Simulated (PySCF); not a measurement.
C₃H₁₀BNSi (SMILES B[SiH2]NCC=C)

```xyz
16

B     2.7392   -0.2165    0.7022
Si    1.4164    0.3579   -0.6169
N     0.0248   -0.6732   -0.5893
C    -0.7311   -0.9688    0.5992
C    -1.8237    0.0063    0.9434
C    -2.1467    1.0730    0.2381
H     3.8112    0.2521    0.6992
H     2.5297   -1.0252    1.5216
H     1.8148    0.2261   -2.0320
H     1.0851    1.8033   -0.4705
H    -0.5743   -0.6697   -1.4018
H    -1.1879   -1.9655    0.5004
H    -0.0355   -1.0172    1.4430
H    -2.3652   -0.2422    1.8475
H    -2.9455    1.7310    0.5346
H    -1.6188    1.3376   -0.6628
```

Geometry: GFN2-xTB.

The calculation used PySCF 2.14.0, PBE0/pcSseg-1, SCF density, gas phase, non-relativistic.

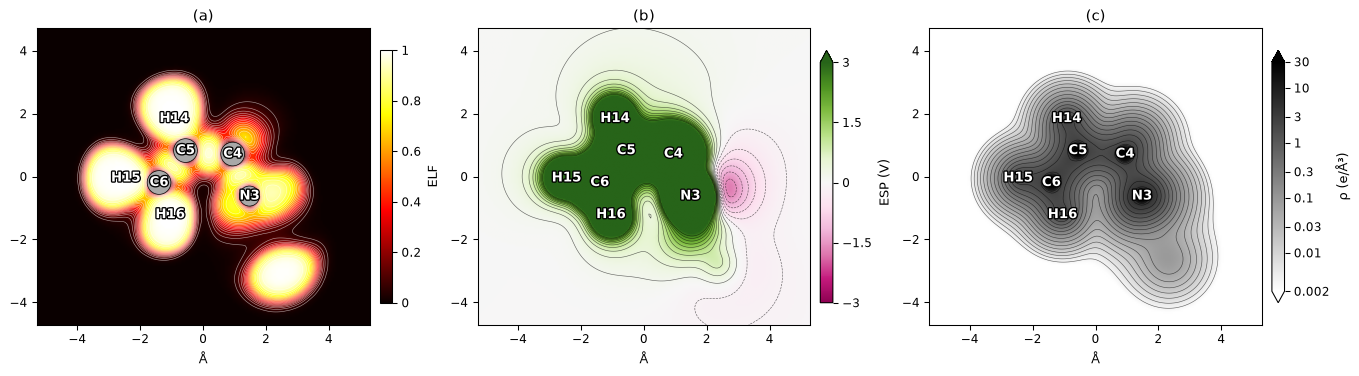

Figure 1. (a) electron localisation function; (b) molecular electrostatic potential; (c) electron density on the plane of atoms C5, C6 and H15. Grey discs cover the atomic cores in the ELF map.

> What do the fields say about this system?

- The plane passes through N, C and H nuclei.
- C–C (1.32 Å): ρ at the midpoint is about 2.3 e/Å³; the ELF peaks at about 0.90 between the atoms (a short, multiple covalent bond).
- C–N (1.44 Å): ρ at the midpoint is about 1.9 e/Å³; the ELF peaks at about 0.90 between the atoms: a shared electron pair.
- C–C (1.50 Å): ρ is about 1.7 e/Å³ halfway; the ELF peaks at about 0.95 between the atoms: a covalent bond.
- C–H (1.08 Å): ρ is about 2 e/Å³ halfway; the ELF climbs to about 1 towards the hydrogen, as it does in any bond to H: an ordinary covalent bond to hydrogen.
- The ELF also peaks beside N3, away from the bonds: lone-pair regions.
- In this plane, outside the dense part of the molecule, the potential is most negative (−1.7 V) near N3.

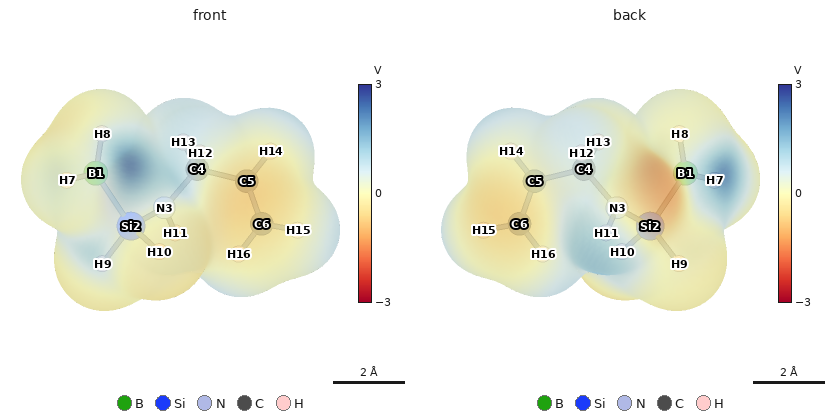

Figure 2. The molecular electrostatic potential painted on the density surface at 0.002 e/bohr³, seen from the front and from behind; red is negative and blue positive.

> Where is the surface potential most negative and most positive?

The most negative region (about −1.2 V) lies over N3, the most positive (about +2.1 V) over B1. N3 is a likely acceptor of a hydrogen bond.

> How polar is the molecule by this calculation?

Its dipole moment is 0.72 D.

The PBE0/pcSseg-1 NMR shielding run behind this (16 atoms in its input) took 27 s (wall time) on one thread of Arm Neoverse V1, with a peak memory of 0.73 GiB. The host was shared with other jobs.
